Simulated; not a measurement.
# RbI (SMILES [Rb][I]) at PBE/def2-TZVPP (core potential)

What is the vertical singlet–triplet gap of RbI at PBE/def2-TZVPP (core potential)? 

The calculation is run with an electronic-structure code.

2 further runs of the same task are left out: 2 set aside as unsound or not needed.

## (1) The molecule

RbI has 2 atoms, charge 0, and is taken as a singlet. SMILES: `[Rb][I]`. The bond length is the measured one.

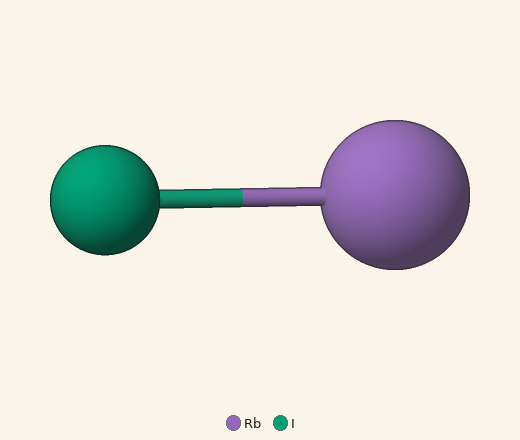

Viewed from a chosen angle; rubidium purple, iodine teal.

## (2) The energy at PBE/def2-TZVPP (core potential)

File job.yaml:

```yaml
crystal:
  periodic: [false, false, false]
  atoms:
    - {symbol: Rb, position_ang: [0.000000, 0.000000, 0.000000]}
    - {symbol: I, position_ang: [0.000000, 0.000000, 3.176879]}
basis:
  gaussian: {orbitals: def2-TZVPP}
hamiltonian: {xc: pbe}
accuracy: high
output: {orbitals: {seedname: orbitals}}
```

Launch:

```console
dft run job.yaml --threads 1 --pin off --max-ram 3480MiB --events-out events.jsonl --progress --plain --runs-dir runs
```

The program printed:

```text
Warning: RAYON_NUM_THREADS=1 ignored (pool sized by the plan → 1); use --threads N
Functional definition: PBE
  name "PBE"
  parameter kappa = 0.804
  parameter beta = 0.06672455060314922
  exchange = pbe_x(kappa = kappa, mu = beta*pi^2/3)
  correlation = pbe_c(beta = beta)
1342 factors; integrals over basis functions are off by at most 3.4e-9 eV
mean field evaluation 1: about -8757.2292 eV, gradient 1.7e1 eV
mean field evaluation 2: about -8749.9664 eV, gradient 4.5e1 eV
mean field evaluation 4: about -8758.5051 eV, gradient 3.5e0 eV
mean field evaluation 8: about -8758.5235 eV, gradient 4.7e-2 eV
mean field evaluation 16: about -8758.5235 eV, gradient 3.7e-6 eV
mean field -8758.52349006 eV, -321.8698015194 hartree, gradient 5.8e-8 eV, S^2 0.000000; 0 other end points of the search recorded, 0 dependent functions left out
reference -8758.52349681 eV, -321.8698017673 hartree; 17, 17 occupied and 73, 73 virtual orbitals, 1342 factors
Total energy: -8758.52349681 eV, -321.8698017673 hartree
```

It took 5.7 s on 1 thread of Arm Neoverse V1, shared host; peak memory 0.21 GiB.

## (3) The triplet at the same level

File in.yaml:

```yaml
basis:
  gaussian:
    orbitals: def2-TZVPP
crystal:
  periodic: [false, false, false]
  atoms:
    - {symbol: Rb, position_ang: [0.000000, 0.000000, 0.000000]}
    - {symbol: I, position_ang: [0.000000, 0.000000, 3.176879]}
total_charge: 0
magnetization:
  spin_polarized: true
  initial_magnetization: 2
hamiltonian:
  xc: pbe
accuracy: high
output: {orbitals: {seedname: orbitals}}
```

Launch:

```console
dft run in.yaml --threads 1 --pin off --max-ram 3480MiB --events-out events.jsonl --progress --plain --runs-dir runs
```

The program printed (excerpt; [...] marks lines left out):

```text
Warning: RAYON_NUM_THREADS=1 ignored (pool sized by the plan → 1); use --threads N
Functional definition: PBE
  name "PBE"
[...]
1342 factors; integrals over basis functions are off by at most 3.4e-9 eV
[...]
mean field -8754.81514662 eV, -321.7335224116 hartree, gradient 4.5e-8 eV, S^2 2.002317; 12 other end points of the search recorded, 0 dependent functions left out
reference -8754.81515047 eV, -321.7335225530 hartree; 18, 16 occupied and 72, 74 virtual orbitals, 1342 factors
Total energy: -8754.81515047 eV, -321.7335225530 hartree
```

It took 67 s on 1 thread of Arm Neoverse V1, shared host; peak memory 0.32 GiB.

## (4) What came out

At PBE/def2-TZVPP (core potential):

```
                                        quantity          value
                           singlet: total energy  -321.86980 Eh
                            singlet: HOMO energy       -4.40 eV
                            singlet: LUMO energy       -2.01 eV
                          singlet: HOMO–LUMO gap        2.39 eV
                           triplet: total energy  -321.73352 Eh
     triplet: HOMO energy (highest over α and β)       -2.23 eV
                                   triplet: ⟨S²⟩          2.002
vertical energy of the triplet above the singlet       3.708 eV
```

In words: At this shape the triplet lies 3.71 eV (86 kcal/mol) above the singlet.
